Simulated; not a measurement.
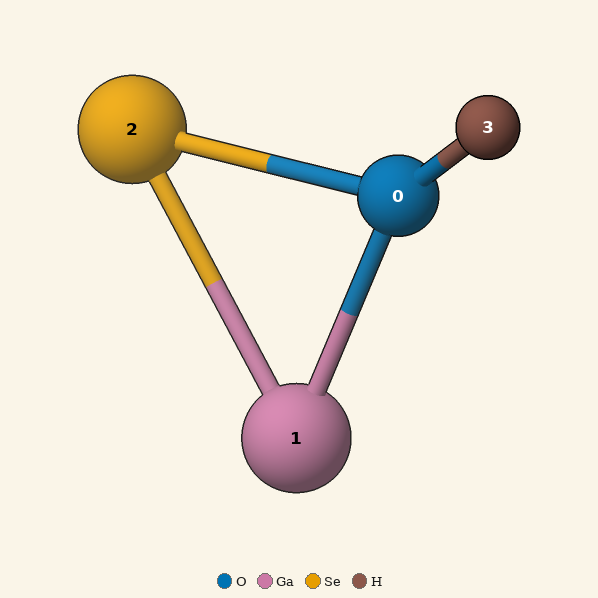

The structure as it stands in the input. Atoms are numbered from 0, in the order of the input.

The calculation was set up as follows.

```yaml
crystal:
  periodic: [false, false, false]
  atoms:
    - {symbol: O, position_ang: [1.205990, -0.131909, 0.608517]}
    - {symbol: Ga, position_ang: [-0.293694, 0.323908, -0.279755]}
    - {symbol: Se, position_ang: [0.007495, -1.657635, 0.750181]}
    - {symbol: H, position_ang: [2.161019, 0.001172, 0.713916]}
basis:
  gaussian: {orbitals: def2-SVP}
hamiltonian: {xc: pbe, dispersion: d4}
relax: {f_tol: 0.03, max_steps: 250}
```

It was started with:

```sh
dft run in.yaml --threads 2 --pin off --events-out ev --progress --plain --max-ram 4352MiB
```

What the program printed (its end):

```
902 factors; their error is unknown
mean field -119755.27807726 eV, -4400.9252962965 hartree, gradient 4.7e-5 eV, S^2 0.000000; 1 other end points of the search recorded, 0 dependent functions left out
the calculation of the forces begins
reference -119755.27810578 eV, -4400.9252973446 hartree; 37, 37 occupied and 46, 46 virtual orbitals, 902 factors
Total energy: -119755.37913465 eV, -4400.9290100869 hartree
Atom 0 at     1.235527    -0.017680     0.989815 Å, force     0.005473    -0.012919    -0.005498 eV/Å
Atom 1 at    -0.418820     0.415511    -0.501068 Å, force    -0.002517     0.007110    -0.005263 eV/Å
Atom 2 at     0.181376    -1.648035     0.767060 Å, force     0.009523     0.003850     0.005545 eV/Å
Atom 3 at     2.082727    -0.214261     0.537052 Å, force    -0.012479     0.001958     0.005216 eV/Å
Dipole moment:     0.140861     0.103405    -0.283595 e Å
```

Run time: the run behind this (4 atoms in its input) took 16 s of wall time on 2 threads of Arm Neoverse V1. The host was shared, and the program was a development build.
